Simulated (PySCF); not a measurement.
# GeH2Cl (SMILES [Cl][GeH2]) at UPBE0/STO-3G

What is the vertical ionisation energy of GeH2Cl at UPBE0/STO-3G? 

Program for the calculation: PySCF 2.14.0.

4 further runs of the same task are left out: 4 set aside as unsound or not needed.

**1. The system as given**

GeH2Cl: 4 atoms, total charge 0, spin state doublet. SMILES: `[Cl][GeH2]`. Geometry: relaxed at PBE0-D4/def2-TZVP.

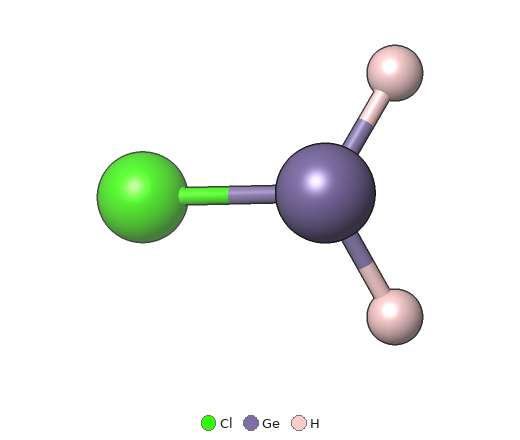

Viewed from a chosen angle; chlorine green, germanium purple, hydrogen pink.

**2. A single-point energy at UPBE0/STO-3G**

calc.py

```python
# [Cl][GeH2]
from pyscf import gto, dft

mol = gto.M(
    atom='''
Cl    -2.953453     0.576744     1.877443
Ge     0.201634    -0.852455    -0.267585
H      0.137383     0.490573    -2.861423
H      2.614247    -0.214862     1.251566
''',
    charge=0,
    max_memory=1860,
    basis='sto-3g',
    verbose=3,
    spin=1,
    unit='bohr',
)

mf = dft.UKS(mol)
mf.xc = 'pbe0'
mf.grids.level = 5
mf.conv_tol = 1e-10
mf.kernel()
if not mf.converged:
    mf = mf.newton().run(mf.mo_coeff, mf.mo_occ)

e_final = mf.e_tot
print('Final energy', e_final)
```

On the command line:

```bash
$ OMP_NUM_THREADS=1 python calc.py
```

Log:

```text
WARN: HOMO -0.396528090653265 >= LUMO -0.396528090653267

converged SCF energy = -2509.077061534  <S^2> = 0.75089422  2S+1 = 2.000894
Final energy -2509.077061533997
```

Run time: 5.7 s. Hardware: 1 thread of Arm Neoverse V2, shared host; peak memory 0.24 GiB.

**3. The singlet cation**

run.py

```python
from pyscf import gto, dft

mol = gto.M(
    atom='''
Cl      -1.562900       0.305200       0.993500
Ge       0.106700      -0.451100      -0.141600
H        0.072700       0.259600      -1.514200
H        1.383400      -0.113700       0.662300
''',
    charge=1,
    verbose=3,
    basis='sto-3g',
    max_memory=1860,
    spin=0,
)

mf = dft.RKS(mol, xc='pbe0')
mf.conv_tol = 1e-10
mf.grids.level = 5
mf.kernel()
if not mf.converged:
    mf = mf.newton().run(mf.mo_coeff, mf.mo_occ)

e_final = mf.e_tot
print('Final energy', e_final)
```

On the command line:

```bash
$ OMP_NUM_THREADS=1 python run.py
```

Log:

```text
converged SCF energy = -2508.80446672239
Final energy -2508.80446672239
```

Wall time 3.3 s (1 thread of Arm Neoverse V2, shared host); peak memory 0.24 GiB.

**4. What came out**

Level: UPBE0/STO-3G.

| quantity | value |
| --- | --- |
| doublet GeH2Cl: total energy | -2509.07706 Eh |
| doublet GeH2Cl: dipole moment | 2.56 D |
| doublet GeH2Cl: HOMO energy (highest over α and β) | -4.47 eV |
| doublet GeH2Cl: LUMO energy (lowest over α and β) | -0.62 eV |
| doublet GeH2Cl: ⟨S²⟩ | 0.751 |
| singlet cation: total energy | -2508.80447 Eh |
| singlet cation: HOMO energy | -14.05 eV |
| singlet cation: LUMO energy | -10.22 eV |
| singlet cation: HOMO–LUMO gap | 3.83 eV |
| vertical ionisation energy (to the singlet cation) | 7.418 eV |

**Reading.** Removing an electron at fixed nuclei costs 7.42 eV (171 kcal/mol). Only the singlet of the ionised species was computed; a triplet could lie lower. In a minimal basis such a difference can be off by several eV, whatever the method. Mulliken charges (singlet cation) run from -0.02 on Cl1 to +0.87 on Ge2.
